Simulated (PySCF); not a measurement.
## CF$_{3}$S: property calculation (part 2 of 2)

Continued. System: CF$_{3}$S, multiplicity 2. Method: TPSS/pc-2, UKS, COSMO solvent aniline (PySCF 2.14.0). The geometry was optimised with HCTH147/ANO-RCC-VDZ.

Geometry of the input (Å):
```
F  0.1838  0.0589  1.4491
C  -0.0016  -0.0506  0.0660
F  -1.2844  -0.5782  -0.1213
F  0.9230  -0.9896  -0.4192
S  0.2658  1.5726  -0.8405
```

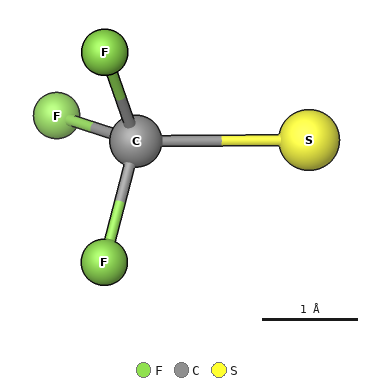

Figure 1. The structure as given in the input (ball-and-stick view, seen at a tilt).

Log, continued
```
MO #105 energy= 3.68499607859774   | 3.692053550112     occ= 0 | 0
MO #106 energy= 3.95311078103045   | 3.95457798391156   occ= 0 | 0
MO #107 energy= 3.96713463301671   | 3.96780000600632   occ= 0 | 0
MO #108 energy= 3.98265111658145   | 3.99423787535588   occ= 0 | 0
MO #109 energy= 4.02406628138724   | 4.02696496564294   occ= 0 | 0
MO #110 energy= 4.03777009837694   | 4.04272954409103   occ= 0 | 0
MO #111 energy= 4.18145078920778   | 4.18383889530319   occ= 0 | 0
MO #112 energy= 4.1987561009975    | 4.20204750882719   occ= 0 | 0
MO #113 energy= 4.31959131769309   | 4.32105458933283   occ= 0 | 0
MO #114 energy= 4.32183783953915   | 4.32237695423512   occ= 0 | 0
MO #115 energy= 4.32513445017759   | 4.32547847641593   occ= 0 | 0
MO #116 energy= 4.32766453356374   | 4.3291319542116    occ= 0 | 0
MO #117 energy= 4.33145257303403   | 4.33189412356817   occ= 0 | 0
MO #118 energy= 4.33176852955284   | 4.33211216117299   occ= 0 | 0
MO #119 energy= 4.34790975410087   | 4.34830003510506   occ= 0 | 0
MO #120 energy= 4.40990813431738   | 4.41298568475343   occ= 0 | 0
MO #121 energy= 4.49255893904574   | 4.49421755992053   occ= 0 | 0
MO #122 energy= 4.50999074770125   | 4.51342529390394   occ= 0 | 0
MO #123 energy= 4.66257455527529   | 4.66425841963283   occ= 0 | 0
MO #124 energy= 4.66341392953027   | 4.66487344020173   occ= 0 | 0
MO #125 energy= 4.79879631401483   | 4.8002467401494    occ= 0 | 0
MO #126 energy= 5.06494195615358   | 5.07299140158861   occ= 0 | 0
MO #127 energy= 5.1746558012404    | 5.17610291921775   occ= 0 | 0
MO #128 energy= 5.18637844140842   | 5.18846272617494   occ= 0 | 0
MO #129 energy= 5.2383042169346    | 5.2402756362069    occ= 0 | 0
MO #130 energy= 5.41197749144506   | 5.41353908484669   occ= 0 | 0
MO #131 energy= 5.41240444979727   | 5.41376235888664   occ= 0 | 0
MO #132 energy= 5.5255104169979    | 5.52707957184963   occ= 0 | 0
MO #133 energy= 5.53431799549883   | 5.53619048403909   occ= 0 | 0
MO #134 energy= 5.54549106854285   | 5.546570724966     occ= 0 | 0
MO #135 energy= 7.43488100655156   | 7.43657009382777   occ= 0 | 0
MO #136 energy= 7.4405295277672    | 7.44144741505121   occ= 0 | 0
MO #137 energy= 7.46089933978935   | 7.46238726445933   occ= 0 | 0
MO #138 energy= 7.48054085693834   | 7.48220843457248   occ= 0 | 0
MO #139 energy= 7.48696945112505   | 7.48787532277695   occ= 0 | 0
MO #140 energy= 7.48725175929102   | 7.48853234828727   occ= 0 | 0
MO #141 energy= 7.76779781593709   | 7.76865891388194   occ= 0 | 0
MO #142 energy= 7.84302817191556   | 7.8452852916594    occ= 0 | 0
MO #143 energy= 7.84782618251902   | 7.84853310393184   occ= 0 | 0
MO #144 energy= 7.89460400390105   | 7.89567656847257   occ= 0 | 0
MO #145 energy= 7.98223056752473   | 7.98351061697514   occ= 0 | 0
MO #146 energy= 8.0392515118057    | 8.04079633415897   occ= 0 | 0
MO #147 energy= 8.0423175824648    | 8.04262479135209   occ= 0 | 0
MO #148 energy= 8.11052892082977   | 8.11166376024723   occ= 0 | 0
MO #149 energy= 8.13506551462229   | 8.13622693856339   occ= 0 | 0
MO #150 energy= 11.2323379226856   | 11.2351719837622   occ= 0 | 0
MO #151 energy= 15.0760070280203   | 15.077872854457    occ= 0 | 0
MO #152 energy= 15.1423732284474   | 15.1431661436866   occ= 0 | 0
MO #153 energy= 15.8677130345158   | 15.8688327360007   occ= 0 | 0
MO #154 energy= 18.2966442440035   | 18.3136014864277   occ= 0 | 0

To work with the spin densities directly, `use mulliken_meta_spin()` only printing them here.

 ** Mulliken spin pop alpha/beta on meta-lowdin orthogonal AOs **
 ** Mulliken Spin Density (per AO)  **
spin_pop of  0 F 1s       -0.00000
spin_pop of  0 F 2s        0.00009
spin_pop of  0 F 3s       -0.00001
spin_pop of  0 F 4s       -0.00000
spin_pop of  0 F 2px       0.00180
spin_pop of  0 F 2py       0.00280
spin_pop of  0 F 2pz       0.00009
spin_pop of  0 F 3px       0.00001
spin_pop of  0 F 3py      -0.00006
spin_pop of  0 F 3pz      -0.00000
spin_pop of  0 F 4px       0.00000
spin_pop of  0 F 4py      -0.00000
spin_pop of  0 F 4pz       0.00000
spin_pop of  0 F 3dxy      0.00000
spin_pop of  0 F 3dyz     -0.00000
spin_pop of  0 F 3dz^2    -0.00000
spin_pop of  0 F 3dxz     -0.00000
spin_pop of  0 F 3dx2-y2    0.00000
spin_pop of  0 F 4dxy     -0.00000
spin_pop of  0 F 4dyz     -0.00000
spin_pop of  0 F 4dz^2    -0.00000
spin_pop of  0 F 4dxz     -0.00000
spin_pop of  0 F 4dx2-y2   -0.00000
spin_pop of  0 F 4f-3     -0.00000
spin_pop of  0 F 4f-2      0.00000
spin_pop of  0 F 4f-1     -0.00000
spin_pop of  0 F 4f+0     -0.00000
spin_pop of  0 F 4f+1     -0.00000
spin_pop of  0 F 4f+2      0.00000
spin_pop of  0 F 4f+3      0.00000
spin_pop of  1 C 1s        0.00000
spin_pop of  1 C 2s       -0.00632
spin_pop of  1 C 3s       -0.00009
spin_pop of  1 C 4s       -0.00000
spin_pop of  1 C 2px       0.00132
spin_pop of  1 C 2py      -0.00894
spin_pop of  1 C 2pz      -0.00222
spin_pop of  1 C 3px      -0.00004
spin_pop of  1 C 3py      -0.00017
spin_pop of  1 C 3pz      -0.00006
spin_pop of  1 C 4px       0.00009
spin_pop of  1 C 4py       0.00002
spin_pop of  1 C 4pz       0.00005
spin_pop of  1 C 3dxy      0.00015
spin_pop of  1 C 3dyz     -0.00009
spin_pop of  1 C 3dz^2     0.00006
spin_pop of  1 C 3dxz      0.00003
spin_pop of  1 C 3dx2-y2   -0.00004
spin_pop of  1 C 4dxy      0.00000
spin_pop of  1 C 4dyz      0.00001
spin_pop of  1 C 4dz^2     0.00000
spin_pop of  1 C 4dxz      0.00000
spin_pop of  1 C 4dx2-y2    0.00001
spin_pop of  1 C 4f-3      0.00000
spin_pop of  1 C 4f-2      0.00001
spin_pop of  1 C 4f-1      0.00001
spin_pop of  1 C 4f+0     -0.00000
spin_pop of  1 C 4f+1      0.00000
spin_pop of  1 C 4f+2     -0.00001
spin_pop of  1 C 4f+3      0.00001
spin_pop of  2 F 1s       -0.00000
spin_pop of  2 F 2s        0.00007
spin_pop of  2 F 3s       -0.00001
spin_pop of  2 F 4s       -0.00000
spin_pop of  2 F 2px      -0.00049
spin_pop of  2 F 2py       0.00507
spin_pop of  2 F 2pz      -0.00017
spin_pop of  2 F 3px      -0.00000
spin_pop of  2 F 3py      -0.00004
spin_pop of  2 F 3pz      -0.00000
spin_pop of  2 F 4px      -0.00000
spin_pop of  2 F 4py      -0.00000
spin_pop of  2 F 4pz       0.00000
spin_pop of  2 F 3dxy      0.00000
spin_pop of  2 F 3dyz     -0.00000
spin_pop of  2 F 3dz^2    -0.00000
spin_pop of  2 F 3dxz      0.00000
spin_pop of  2 F 3dx2-y2   -0.00000
spin_pop of  2 F 4dxy     -0.00000
spin_pop of  2 F 4dyz     -0.00000
spin_pop of  2 F 4dz^2    -0.00000
spin_pop of  2 F 4dxz      0.00000
spin_pop of  2 F 4dx2-y2    0.00000
spin_pop of  2 F 4f-3     -0.00000
spin_pop of  2 F 4f-2     -0.00000
spin_pop of  2 F 4f-1      0.00000
spin_pop of  2 F 4f+0      0.00000
spin_pop of  2 F 4f+1     -0.00000
spin_pop of  2 F 4f+2     -0.00000
spin_pop of  2 F 4f+3     -0.00000
spin_pop of  3 F 1s       -0.00000
spin_pop of  3 F 2s        0.00100
spin_pop of  3 F 3s        0.00001
spin_pop of  3 F 4s       -0.00000
spin_pop of  3 F 2px      -0.00023
spin_pop of  3 F 2py       0.02045
spin_pop of  3 F 2pz       0.00250
spin_pop of  3 F 3px      -0.00001
spin_pop of  3 F 3py      -0.00007
spin_pop of  3 F 3pz      -0.00005
spin_pop of  3 F 4px       0.00000
spin_pop of  3 F 4py       0.00000
spin_pop of  3 F 4pz      -0.00000
spin_pop of  3 F 3dxy      0.00001
spin_pop of  3 F 3dyz      0.00001
spin_pop of  3 F 3dz^2    -0.00000
spin_pop of  3 F 3dxz     -0.00000
spin_pop of  3 F 3dx2-y2   -0.00000
spin_pop of  3 F 4dxy     -0.00000
spin_pop of  3 F 4dyz      0.00000
spin_pop of  3 F 4dz^2    -0.00000
spin_pop of  3 F 4dxz      0.00000
spin_pop of  3 F 4dx2-y2    0.00000
spin_pop of  3 F 4f-3      0.00000
spin_pop of  3 F 4f-2     -0.00000
spin_pop of  3 F 4f-1     -0.00000
spin_pop of  3 F 4f+0      0.00000
spin_pop of  3 F 4f+1      0.00000
spin_pop of  3 F 4f+2     -0.00000
spin_pop of  3 F 4f+3      0.00000
spin_pop of  4 S 1s       -0.00000
spin_pop of  4 S 2s        0.00000
spin_pop of  4 S 3s        0.01016
spin_pop of  4 S 4s       -0.00016
spin_pop of  4 S 5s       -0.00001
spin_pop of  4 S 2px       0.00007
spin_pop of  4 S 2py       0.00002
spin_pop of  4 S 2pz       0.00003
spin_pop of  4 S 3px       0.51481
spin_pop of  4 S 3py       0.18897
spin_pop of  4 S 3pz       0.26515
spin_pop of  4 S 4px       0.00092
spin_pop of  4 S 4py       0.00065
spin_pop of  4 S 4pz       0.00057
spin_pop of  4 S 5px       0.00002
spin_pop of  4 S 5py      -0.00001
spin_pop of  4 S 5pz       0.00000
spin_pop of  4 S 3dxy      0.00061
spin_pop of  4 S 3dyz      0.00034
spin_pop of  4 S 3dz^2     0.00025
spin_pop of  4 S 3dxz      0.00059
spin_pop of  4 S 3dx2-y2    0.00034
spin_pop of  4 S 4dxy      0.00005
spin_pop of  4 S 4dyz      0.00004
spin_pop of  4 S 4dz^2     0.00001
spin_pop of  4 S 4dxz      0.00004
spin_pop of  4 S 4dx2-y2    0.00003
spin_pop of  4 S 4f-3     -0.00001
spin_pop of  4 S 4f-2      0.00007
spin_pop of  4 S 4f-1     -0.00006
spin_pop of  4 S 4f+0      0.00002
spin_pop of  4 S 4f+1      0.00011
spin_pop of  4 S 4f+2     -0.00004
spin_pop of  4 S 4f+3     -0.00007
 ** Mulliken Spin Density (per atom)  **
spin density of  0 F =      0.00470
spin density of  1 C =     -0.01623
spin density of  2 F =      0.00442
spin density of  3 F =      0.02362
spin density of  4 S =      0.98349
 ** Mulliken pop alpha/beta on meta-lowdin orthogonal AOs **
 ** Mulliken pop       alpha | beta **
pop of  0 F 1s        0.99999 | 0.99999
pop of  0 F 2s        0.93526 | 0.93518
pop of  0 F 3s        0.00207 | 0.00208
pop of  0 F 4s        0.00013 | 0.00013
pop of  0 F 2px       0.96177 | 0.95998
pop of  0 F 2py       0.96655 | 0.96375
pop of  0 F 2pz       0.75471 | 0.75462
pop of  0 F 3px       0.00140 | 0.00139
pop of  0 F 3py       0.00175 | 0.00181
pop of  0 F 3pz       0.00065 | 0.00066
pop of  0 F 4px       0.00011 | 0.00011
pop of  0 F 4py       0.00010 | 0.00010
pop of  0 F 4pz       0.00016 | 0.00016
pop of  0 F 3dxy      0.00004 | 0.00004
pop of  0 F 3dyz      0.00067 | 0.00067
pop of  0 F 3dz^2     0.00195 | 0.00196
pop of  0 F 3dxz      0.00073 | 0.00073
pop of  0 F 3dx2-y2    0.00004 | 0.00004
pop of  0 F 4dxy      0.00001 | 0.00001
pop of  0 F 4dyz      0.00009 | 0.00010
pop of  0 F 4dz^2     0.00028 | 0.00028
pop of  0 F 4dxz      0.00010 | 0.00010
pop of  0 F 4dx2-y2    0.00001 | 0.00001
pop of  0 F 4f-3      0.00000 | 0.00000
pop of  0 F 4f-2      0.00001 | 0.00001
pop of  0 F 4f-1      0.00010 | 0.00010
pop of  0 F 4f+0      0.00027 | 0.00028
pop of  0 F 4f+1      0.00011 | 0.00011
pop of  0 F 4f+2      0.00001 | 0.00001
pop of  0 F 4f+3      0.00000 | 0.00000
pop of  1 C 1s        0.99998 | 0.99998
pop of  1 C 2s        0.47980 | 0.48612
pop of  1 C 3s        0.00711 | 0.00721
pop of  1 C 4s        0.00021 | 0.00021
pop of  1 C 2px       0.34458 | 0.34327
pop of  1 C 2py       0.42589 | 0.43483
pop of  1 C 2pz       0.36727 | 0.36950
pop of  1 C 3px       0.00610 | 0.00615
pop of  1 C 3py       0.00502 | 0.00519
pop of  1 C 3pz       0.00587 | 0.00593
pop of  1 C 4px       0.00028 | 0.00019
pop of  1 C 4py       0.00078 | 0.00076
pop of  1 C 4pz       0.00042 | 0.00036
pop of  1 C 3dxy      0.00239 | 0.00224
pop of  1 C 3dyz      0.00329 | 0.00338
pop of  1 C 3dz^2     0.00230 | 0.00224
pop of  1 C 3dxz      0.00298 | 0.00294
pop of  1 C 3dx2-y2    0.00307 | 0.00311
pop of  1 C 4dxy      0.00011 | 0.00011
pop of  1 C 4dyz      0.00008 | 0.00007
pop of  1 C 4dz^2     0.00015 | 0.00015
pop of  1 C 4dxz      0.00005 | 0.00005
pop of  1 C 4dx2-y2    0.00008 | 0.00008
pop of  1 C 4f-3      0.00018 | 0.00018
pop of  1 C 4f-2      0.00006 | 0.00006
pop of  1 C 4f-1      0.00014 | 0.00013
pop of  1 C 4f+0      0.00023 | 0.00024
pop of  1 C 4f+1      0.00014 | 0.00014
pop of  1 C 4f+2      0.00008 | 0.00009
pop of  1 C 4f+3      0.00015 | 0.00014
pop of  2 F 1s        0.99999 | 0.99999
pop of  2 F 2s        0.93524 | 0.93517
pop of  2 F 3s        0.00208 | 0.00208
pop of  2 F 4s        0.00013 | 0.00013
pop of  2 F 2px       0.78631 | 0.78680
pop of  2 F 2py       0.93319 | 0.92811
pop of  2 F 2pz       0.96345 | 0.96362
pop of  2 F 3px       0.00087 | 0.00088
pop of  2 F 3py       0.00139 | 0.00144
pop of  2 F 3pz       0.00154 | 0.00154
pop of  2 F 4px       0.00016 | 0.00016
pop of  2 F 4py       0.00010 | 0.00010
pop of  2 F 4pz       0.00011 | 0.00011
pop of  2 F 3dxy      0.00104 | 0.00104
pop of  2 F 3dyz      0.00014 | 0.00014
pop of  2 F 3dz^2     0.00051 | 0.00051
pop of  2 F 3dxz      0.00063 | 0.00063
pop of  2 F 3dx2-y2    0.00111 | 0.00112
pop of  2 F 4dxy      0.00015 | 0.00015
pop of  2 F 4dyz      0.00002 | 0.00002
pop of  2 F 4dz^2     0.00008 | 0.00008
pop of  2 F 4dxz      0.00009 | 0.00009
pop of  2 F 4dx2-y2    0.00016 | 0.00016
pop of  2 F 4f-3      0.00016 | 0.00016
pop of  2 F 4f-2      0.00004 | 0.00004
pop of  2 F 4f-1      0.00002 | 0.00002
pop of  2 F 4f+0      0.00004 | 0.00004
pop of  2 F 4f+1      0.00010 | 0.00010
pop of  2 F 4f+2      0.00004 | 0.00004
pop of  2 F 4f+3      0.00010 | 0.00010
pop of  3 F 1s        0.99999 | 0.99999
pop of  3 F 2s        0.93654 | 0.93553
pop of  3 F 3s        0.00202 | 0.00200
pop of  3 F 4s        0.00012 | 0.00012
pop of  3 F 2px       0.87472 | 0.87495
pop of  3 F 2py       0.87255 | 0.85210
pop of  3 F 2pz       0.94275 | 0.94025
pop of  3 F 3px       0.00120 | 0.00121
pop of  3 F 3py       0.00105 | 0.00112
pop of  3 F 3pz       0.00149 | 0.00155
pop of  3 F 4px       0.00014 | 0.00014
pop of  3 F 4py       0.00010 | 0.00010
pop of  3 F 4pz       0.00012 | 0.00012
pop of  3 F 3dxy      0.00125 | 0.00124
pop of  3 F 3dyz      0.00058 | 0.00057
pop of  3 F 3dz^2     0.00041 | 0.00042
pop of  3 F 3dxz      0.00056 | 0.00056
pop of  3 F 3dx2-y2    0.00059 | 0.00059
pop of  3 F 4dxy      0.00018 | 0.00018
pop of  3 F 4dyz      0.00008 | 0.00008
pop of  3 F 4dz^2     0.00006 | 0.00006
pop of  3 F 4dxz      0.00008 | 0.00008
pop of  3 F 4dx2-y2    0.00008 | 0.00008
pop of  3 F 4f-3      0.00010 | 0.00010
pop of  3 F 4f-2      0.00013 | 0.00013
pop of  3 F 4f-1      0.00004 | 0.00004
pop of  3 F 4f+0      0.00006 | 0.00006
pop of  3 F 4f+1      0.00004 | 0.00004
pop of  3 F 4f+2      0.00003 | 0.00003
pop of  3 F 4f+3      0.00010 | 0.00010
pop of  4 S 1s        1.00000 | 1.00000
pop of  4 S 2s        0.99985 | 0.99985
pop of  4 S 3s        0.95176 | 0.94160
pop of  4 S 4s        0.00180 | 0.00196
pop of  4 S 5s        0.00012 | 0.00013
pop of  4 S 2px       0.99996 | 0.99989
pop of  4 S 2py       0.99992 | 0.99990
pop of  4 S 2pz       0.99995 | 0.99992
pop of  4 S 3px       0.96193 | 0.44713
pop of  4 S 3py       0.64852 | 0.45955
pop of  4 S 3pz       0.86584 | 0.60069
pop of  4 S 4px       0.00166 | 0.00074
pop of  4 S 4py       0.00344 | 0.00280
pop of  4 S 4pz       0.00194 | 0.00138
pop of  4 S 5px       0.00005 | 0.00003
pop of  4 S 5py       0.00020 | 0.00022
pop of  4 S 5pz       0.00009 | 0.00009
pop of  4 S 3dxy      0.00139 | 0.00078
pop of  4 S 3dyz      0.00254 | 0.00221
pop of  4 S 3dz^2     0.00072 | 0.00047
pop of  4 S 3dxz      0.00090 | 0.00031
pop of  4 S 3dx2-y2    0.00188 | 0.00153
pop of  4 S 4dxy      0.00012 | 0.00007
pop of  4 S 4dyz      0.00031 | 0.00027
pop of  4 S 4dz^2     0.00006 | 0.00004
pop of  4 S 4dxz      0.00007 | 0.00003
pop of  4 S 4dx2-y2    0.00023 | 0.00020
pop of  4 S 4f-3      0.00008 | 0.00009
pop of  4 S 4f-2      0.00011 | 0.00004
pop of  4 S 4f-1      0.00006 | 0.00012
pop of  4 S 4f+0      0.00010 | 0.00008
pop of  4 S 4f+1      0.00012 | 0.00001
pop of  4 S 4f+2      0.00016 | 0.00020
pop of  4 S 4f+3      0.00004 | 0.00012
In total            25.00000 | 24.00000
 ** Mulliken atomic charges   ( Nelec_alpha | Nelec_beta ) **
charge of  0F =     -0.25351  (     4.62911      4.62441 )
charge of  1C =      0.66615  (     2.65881      2.67504 )
charge of  2F =     -0.25358  (     4.62900      4.62458 )
charge of  3F =     -0.25073  (     4.63717      4.61355 )
charge of  4S =      0.09167  (     8.44591      7.46242 )
Dipole moment(X, Y, Z, Debye):  0.18422,  1.31136, -0.70199
Traceless quadrupole moment (Debye*A):
```

Key numbers

- outcome: converged
- total energy: −735.993195 hartree
- solvation energy: −0.002236 hartree
- basis functions: 154
- ⟨S²⟩: 0.755
- dipole moment: 1.50 D
- hardware: 1 thread of Arm Neoverse V2, 24 GiB of memory available, shared host
- wall time: 70 s
- peak memory: 0.69 GiB

Remarks

Also noted for this run: the logged alpha LUMO, the gap or both are in doubt.
